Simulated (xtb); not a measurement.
Molecular dynamics of CH2ClNSn

The run: molecular dynamics of CH2ClNSn. Method and program: GFN2-xTB (xtb 6.7.1).

The starting geometry was optimised with GFN2-xTB.

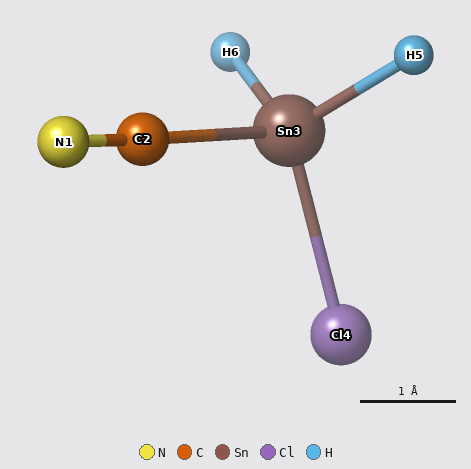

The starting structure (ball-and-stick view, seen at a tilt; atoms are numbered from 1 in the order of the input). Sticks mark near contacts. Bond lengths as drawn: Cl–Sn 2.28 Å, C–N 1.14 Å, C–Sn 2.12 Å and H–Sn 1.69 Å.

**Summary**

| quantity | value |
| --- | --- |
| outcome | finished |
| trajectory | 10 frames kept, 180 fs |
| electrons treated | 22 |
| potential energy (first step) | −12.690198 hartree |
| dispersion energy (first step) | −0.003826 hartree |
| basis functions (first step) | 30 |
| hardware | 1 thread of Intel Xeon @ 2.50GHz (Skylake/Cascade Lake), 189 GiB of memory available, shared host |
| wall time | 0.84 s |
| peak memory | 0.071 GiB |

**Remarks**

Settings noted for this run: method = gfn2-xtb; task = md; geo = {"prev": "A"}; x = {"md_temperature": 500, "md_time": 0.2, "time_step": 2, "md_dump": 20, "hydrogen_mass": 1, "shake": 0, "nvt": "false"}. These settings are looser than, or depart from, a standard set-up, so the numbers are not reference values for this system. So short a trajectory is not equilibrated.

**Input (mol.coord)**
```
$coord
      3.426092361208     -3.031782108043      2.056607838691  n
      1.981623506066     -1.688092347128      1.181702437512  c
     -0.656207396776      0.860845838812     -0.414889370662  sn
     -3.702521498718     -1.491182884942     -2.367637861544  cl
      0.928214575155      2.661301301310     -2.531930650819  h
     -1.897833049700      2.567778755403      1.989012335214  h
$end
```

**File input.inp**
```
$md
   temp=500
   time=0.2
   step=2
   dump=20
   hmass=1
   shake=0
   nvt=false
$end
```

Launched with:
```bash
xtb mol.coord --md --input input.inp --gfn 2 > xtb.out
```

**Output**
```
* xtb version 6.7.1
   ID    Z sym.   atoms
    1    7 n      1
    2    6 c      2
    3   50 sn     3
    4   17 cl     4
    5    1 h      5, 6

           -------------------------------------------------
          |                Calculation Setup                |
           -------------------------------------------------

          program call               : xtb mol.coord --md --input input.inp --gfn 2
          coordinate file            : mol.coord
          omp threads                :                     1

           -------------------------------------------------
          |                 G F N 2 - x T B                 |
           -------------------------------------------------

      * Hamiltonian:
        H0-scaling (s, p, d)           1.850000    2.230000    2.230000
        zeta-weighting                 0.500000
      * Dispersion:
        s8                             2.700000
        a1                             0.520000
        a2                             5.000000
        s9                             5.000000
      * Repulsion:
        kExp                           1.500000    1.000000
        rExp                           1.000000
      * Coulomb:
        alpha                          2.000000
        third order                    shell-resolved
        anisotropic                    true
        a3                             3.000000
        a5                             4.000000
        cn-shift                       1.200000
        cn-exp                         4.000000
        max-rad                        5.000000

          ...................................................
          :                      SETUP                      :
          :.................................................:
          :  # basis functions                  30          :
          :  # atomic orbitals                  28          :
          :  # shells                           12          :
          :  # electrons                        22          :
          :  max. iterations                   250          :
          :  Hamiltonian                  GFN2-xTB          :
          :  restarted?                      false          :
          :  GBSA solvation                  false          :
          :  PC potential                    false          :
          :  electronic temp.          300.0000000     K    :
          :  accuracy                    1.0000000          :
          :  -> integral cutoff          0.2500000E+02      :
          :  -> integral neglect         0.1000000E-07      :
          :  -> SCF convergence          0.1000000E-05 Eh   :
          :  -> wf. convergence          0.1000000E-03 e    :
          :  Broyden damping             0.4000000          :
          :  net charge                          0          :
          :  unpaired electrons                  0          :
          ...................................................

 iter      E             dE          RMSdq      gap      omega  full diag
   1    -12.1611479 -0.121611E+02  0.135E+01    2.96       0.0  T
   2    -12.1704901 -0.934225E-02  0.159E+01    4.52       1.0  T
   3    -12.7799915 -0.609501E+00  0.609E+00    5.05       1.0  T
   4    -12.7899202 -0.992867E-02  0.375E+00    4.98       1.0  T
   5    -12.7993266 -0.940639E-02  0.189E+00    4.71       1.0  T
   6    -12.8059098 -0.658319E-02  0.151E+00    4.77       1.0  T
   7    -12.8083160 -0.240624E-02  0.451E-01    4.81       1.0  T
   8    -12.8084079 -0.918302E-04  0.121E-01    4.80       1.0  T
   9    -12.8084145 -0.667928E-05  0.899E-02    4.81       1.0  T
  10    -12.8084236 -0.904652E-05  0.375E-02    4.81       1.1  T
  11    -12.8084251 -0.149797E-05  0.322E-02    4.81       1.3  T
  12    -12.8084258 -0.693333E-06  0.187E-02    4.81       2.2  T
  13    -12.8084262 -0.475671E-06  0.119E-02    4.81       3.4  T
  14    -12.8084264 -0.111834E-06  0.835E-04    4.81      48.9  T
  15    -12.8084264 -0.538355E-09  0.663E-04    4.81      61.6  T

   *** convergence criteria satisfied after 15 iterations ***

         #    Occupation            Energy/Eh            Energy/eV
      -------------------------------------------------------------
         1        2.0000           -1.0660871             -29.0097
       ...           ...                  ...                  ...
         5        2.0000           -0.5090332             -13.8515
         6        2.0000           -0.5084800             -13.8364
         7        2.0000           -0.4785467             -13.0219
         8        2.0000           -0.4751433             -12.9293
         9        2.0000           -0.4540463             -12.3552
        10        2.0000           -0.4465046             -12.1500
        11        2.0000           -0.4352452             -11.8436 (HOMO)
        12                         -0.2584713              -7.0334 (LUMO)
        13                         -0.2573647              -7.0032
        14                         -0.2458209              -6.6891
        15                         -0.1737859              -4.7290
        16                         -0.1378358              -3.7507
       ...                                ...                  ...
        28                          0.9582538              26.0754
      -------------------------------------------------------------
                  HL-Gap            0.1767739 Eh            4.8103 eV
             Fermi-level           -0.3468582 Eh           -9.4385 eV

 SCC (total)                   0 d,  0 h,  0 min,  0.008 sec
 SCC setup                      ...        0 min,  0.000 sec (  1.247%)
 Dispersion                     ...        0 min,  0.000 sec (  0.541%)
 classical contributions        ...        0 min,  0.000 sec (  0.261%)
 integral evaluation            ...        0 min,  0.001 sec ( 11.526%)
 iterations                     ...        0 min,  0.004 sec ( 54.001%)
 molecular gradient             ...        0 min,  0.002 sec ( 29.778%)
 printout                       ...        0 min,  0.000 sec (  2.257%)

         :::::::::::::::::::::::::::::::::::::::::::::::::::::
         ::                     SUMMARY                     ::
         :::::::::::::::::::::::::::::::::::::::::::::::::::::
         :: total energy             -12.690198434742 Eh    ::
         :: gradient norm              0.000123390010 Eh/a0 ::
         :: HOMO-LUMO gap              4.810262049815 eV    ::
         ::.................................................::
         :: SCC energy               -12.808423206146 Eh    ::
         :: -> isotropic ES            0.006269330031 Eh    ::
         :: -> anisotropic ES          0.001020899052 Eh    ::
         :: -> anisotropic XC          0.015511778251 Eh    ::
         :: -> dispersion             -0.003826481914 Eh    ::
         :: repulsion energy           0.118224771404 Eh    ::
         :: add. restraining           0.000000000000 Eh    ::
         :: total charge               0.000000000000 e     ::
         :::::::::::::::::::::::::::::::::::::::::::::::::::::

           -------------------------------------------------
          |                Property Printout                |
           -------------------------------------------------

    * Orbital Energies and Occupations

         #    Occupation            Energy/Eh            Energy/eV
      -------------------------------------------------------------
         1        2.0000           -1.0660871             -29.0097
         2        2.0000           -0.8089333             -22.0122
         3        2.0000           -0.6650343             -18.0965
         4        2.0000           -0.5272870             -14.3482
         5        2.0000           -0.5090332             -13.8515
         6        2.0000           -0.5084800             -13.8364
         7        2.0000           -0.4785467             -13.0219
         8        2.0000           -0.4751433             -12.9293
         9        2.0000           -0.4540463             -12.3552
        10        2.0000           -0.4465046             -12.1500
        11        2.0000           -0.4352452             -11.8436 (HOMO)
        12                         -0.2584713              -7.0334 (LUMO)
        13                         -0.2573647              -7.0032
        14                         -0.2458209              -6.6891
        15                         -0.1737859              -4.7290
        16                         -0.1378358              -3.7507
        17                         -0.1158209              -3.1516
        18                         -0.0647779              -1.7627
        19                         -0.0263063              -0.7158
        20                          0.0081492               0.2218
        21                          0.0082230               0.2238
        22                          0.0108394               0.2950
       ...                                ...                  ...
        28                          0.9582538              26.0754
      -------------------------------------------------------------
                  HL-Gap            0.1767739 Eh            4.8103 eV
             Fermi-level           -0.3468582 Eh           -9.4385 eV

     #   Z          covCN         q      C6AA      α(0)
     1   7 n        0.915    -0.161    24.453     7.150
     2   6 c        1.795     0.052    29.879     8.834
     3  50 sn       3.556     0.217   324.916    32.948
     4  17 cl       0.810    -0.163   104.155    15.612
     5   1 h        0.928     0.027     2.622     2.532
     6   1 h        0.928     0.027     2.622     2.532

 Mol. C6AA /au·bohr⁶  :       1741.298725
 Mol. C8AA /au·bohr⁸  :     109327.857119
 Mol. α(0) /au        :         69.608130

Wiberg/Mayer (AO) data.
largest (>0.10) Wiberg bond orders for each atom

 ---------------------------------------------------------------------------
     #   Z sym  total        # sym  WBO       # sym  WBO       # sym  WBO
 ---------------------------------------------------------------------------
     1   7 n    3.099 --     2 c    2.937
     2   6 c    3.866 --     1 n    2.937     3 sn   0.683
     3  50 sn   3.123 --     4 cl   1.020     2 c    0.683     6 h    0.670
                             5 h    0.670
     4  17 cl   1.300 --     3 sn   1.020
     5   1 h    0.999 --     3 sn   0.670     6 h    0.121
     6   1 h    0.999 --     3 sn   0.670     5 h    0.121
 ---------------------------------------------------------------------------

Topologies differ in total number of bonds
Writing topology from bond orders to xtbtopo.mol

molecular dipole:
                 x           y           z       tot (Debye)
 q only:       -0.012       0.972       0.012
   full:       -0.462       1.069      -0.267       3.037
molecular quadrupole (traceless):
                xx          xy          yy          xz          yz          zz
 q only:       -2.523       0.608       1.295      -3.821       0.299       1.228
  q+dip:       -2.555       2.412       0.823      -4.253       1.398       1.733
   full:       -2.779       3.114       0.753      -4.750       1.823       2.026

           -------------------------------------------------
          | TOTAL ENERGY              -12.690198434742 Eh   |
          | GRADIENT NORM               0.000123390010 Eh/α |
          | HOMO-LUMO GAP               4.810262049815 eV   |
           -------------------------------------------------
           -------------------------------------------------
          |               Molecular Dynamics                |
           -------------------------------------------------
 trajectories on xtb.trj or xtb.trj.<n>

 MD time /ps        :    0.20
 dt /fs             :    2.00
 SCC accuracy       :    2.00
 temperature /K     :  500.00
 max steps          :   100
 block length (av.) :  2500
 dumpstep(trj) /fs  :   20.00    10
 dumpstep(coords)/fs: 1000.00   500
 H atoms mass (amu) :     1
 # deg. of freedom  :    18
 SHAKE off
         time (ps)    <Epot>      Ekin   <T>   T     Etot       error
      0    0.00      0.00000   0.0570    0.    0.   -12.63320    0.0000
 average properties
 Epot               :  -12.535166282962415
 Epot (accurate SCC):  -12.654291593628312
 Ekin               :   2.2876631196435918E-002
 Etot               :  -12.512289651765979
 T                  :   802.65284360283817
 normal exit of md()

------------------------------------------------------------------------
------------------------------------------------------------------------
 total:
 *  cpu-time:     0 d,  0 h,  0 min,  0.801 sec
 * ratio c/w:     0.996 speedup
 SCF:
 *  cpu-time:     0 d,  0 h,  0 min,  0.008 sec
 * ratio c/w:     0.978 speedup
 MD:
 *  cpu-time:     0 d,  0 h,  0 min,  0.778 sec
 * ratio c/w:     0.997 speedup
```

**Trajectory as extended XYZ (Å, eV, eV/Å), 10 frames, from step=0 to step=9**
```
6
Properties=species:S:1:pos:R:3 step=0 time_fs=0.0 energy=-345.31789
N     1.8130   -1.6043    1.0883
C     1.0486   -0.8933    0.6253
Sn   -0.3473    0.4555   -0.2195
Cl   -1.9593   -0.7891   -1.2529
H     0.4912    1.4083   -1.3398
H    -1.0043    1.3588    1.0525
6
Properties=species:S:1:pos:R:3 step=1 time_fs=20.0 energy=-344.23390
N     1.7489   -1.5762    0.9194
C     0.9260   -0.7930    0.7806
Sn   -0.3318    0.4423   -0.2137
Cl   -1.9401   -0.8148   -1.2596
H     0.6795    1.7103   -1.7904
H    -1.0075    1.3806    0.7955
6
Properties=species:S:1:pos:R:3 step=2 time_fs=40.0 energy=-344.21491
N     1.8114   -1.6697    0.8841
C     0.9859   -0.8790    0.9097
Sn   -0.3539    0.4698   -0.2253
Cl   -1.9284   -0.8430   -1.2544
H     1.3517    1.5172   -1.7109
H    -1.0706    1.6526    0.8531
6
Properties=species:S:1:pos:R:3 step=3 time_fs=60.0 energy=-344.96576
N     1.8639   -1.7559    0.9769
C     1.0438   -0.9720    0.8078
Sn   -0.3617    0.5025   -0.2304
Cl   -1.9276   -0.8778   -1.2545
H     0.8772    1.0760   -1.1690
H    -1.1295    1.7762    0.8382
6
Properties=species:S:1:pos:R:3 step=4 time_fs=80.0 energy=-344.58498
N     1.7949   -1.7303    1.1074
C     1.0607   -1.0285    0.5625
Sn   -0.3544    0.5055   -0.2223
Cl   -1.9211   -0.8949   -1.2499
H     0.7574    1.4088   -1.5114
H    -1.3370    2.0169    1.1793
6
Properties=species:S:1:pos:R:3 step=5 time_fs=100.0 energy=-344.67091
N     1.6519   -1.6505    1.1513
C     1.0691   -0.9980    0.4352
Sn   -0.3407    0.4940   -0.2218
Cl   -1.9079   -0.8935   -1.2350
H     0.1227    1.8908   -1.6226
H    -0.8973    1.3645    1.6077
6
Properties=species:S:1:pos:R:3 step=6 time_fs=120.0 energy=-344.31875
N     1.5605   -1.6307    1.1499
C     1.0883   -0.8788    0.4156
Sn   -0.3398    0.4791   -0.2253
Cl   -1.8928   -0.8781   -1.2125
H     0.1737    1.9506   -1.3011
H    -0.5436    0.8162    1.1672
6
Properties=species:S:1:pos:R:3 step=7 time_fs=140.0 energy=-344.36599
N     1.5783   -1.6718    1.1336
C     1.1765   -0.8559    0.4582
Sn   -0.3495    0.4728   -0.2369
Cl   -1.8925   -0.8613   -1.2021
H     0.5600    1.9907   -1.2455
H    -1.0992    1.2318    1.8334
6
Properties=species:S:1:pos:R:3 step=8 time_fs=160.0 energy=-344.51179
N     1.7172   -1.7503    1.1101
C     1.1751   -0.8912    0.5723
Sn   -0.3506    0.4878   -0.2318
Cl   -1.9252   -0.8700   -1.2271
H     0.4673    1.4784   -1.2992
H    -1.6423    1.7865    1.1266
6
Properties=species:S:1:pos:R:3 step=9 time_fs=180.0 energy=-344.99121
N     1.8686   -1.7367    1.0218
C     1.0458   -0.9732    0.7765
Sn   -0.3524    0.5014   -0.2262
Cl   -1.9570   -0.8871   -1.2613
H     0.6539    1.3554   -1.6615
H    -1.0576    1.6977    0.8227
```

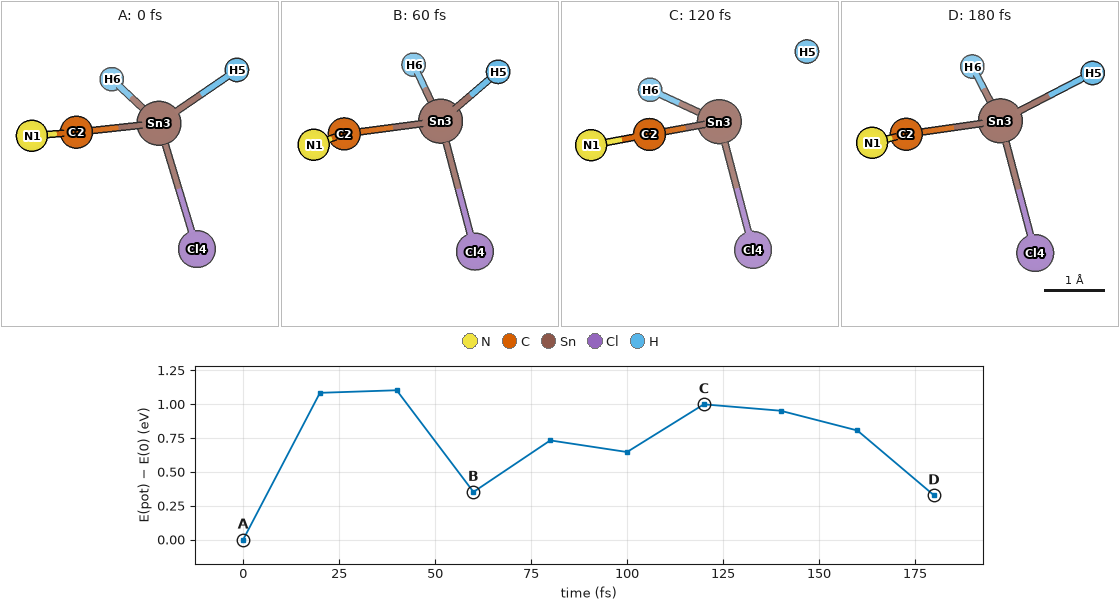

Frames of the molecular dynamics (ball-and-stick, seen at a tilt) above the curves, on which the letters mark them. The trajectory kept here has 10 frames over 180 fs. The potential energy ends 0.327 eV above its first value. After an unweighted best fit of the last frame on the first, the root-mean-square displacement is 0.18 Å.
